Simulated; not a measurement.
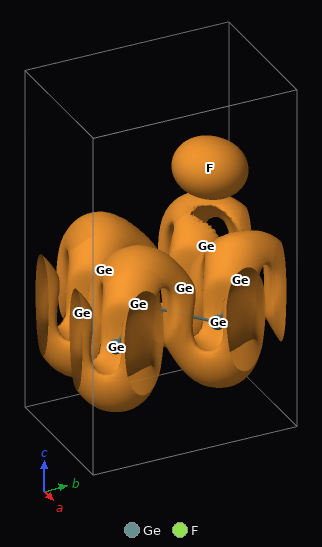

Figure. Ge8F (slab). Isosurface of the ELF at 0.55 (orange), seen slightly off an axis. Core shells and regions of very low density are left out. Sticks mark near contacts.

A point of a scan over the structure, not its minimum; not relaxed (largest force 0.9 eV/Å); PAW files of the earlier set (soft_1); spin-polarised.

Theory: DFT PBE+D3(BJ), scalar-relativistic, plane waves, PAW.

Core electrons are frozen (PAW), and the valence fields are smoothed inside the atomic spheres.

Identify the bonds, lone pairs and shells in this picture.

At this value the surface marks out one region wrapped around F (its valence shell) and sheets that run through the cell in two directions, counted in one cell of 9 atoms. Counts are for one cell; the picture repeats the cell along the surface.

Values along the shortest contacts:
Ge–Ge (2.42 Å): the ELF peaks at about 0.75 between the atoms. Ge–F (3.47 Å): the ELF is about 0.10 at the midpoint: no localised pair shows between them.

Run time: the PBE+D3(BJ) single point behind this (9 atoms in its input) took 62 s on 2 threads of AMD EPYC 9R45 (Zen 5), with a peak memory of 2.1 GiB. The command was `dft run input.yaml --threads 2 --pin off --max-ram 6144MiB --backend cpu --events-out ev --progress --plain --runs-dir out`. The host was shared, and the program was a development build.
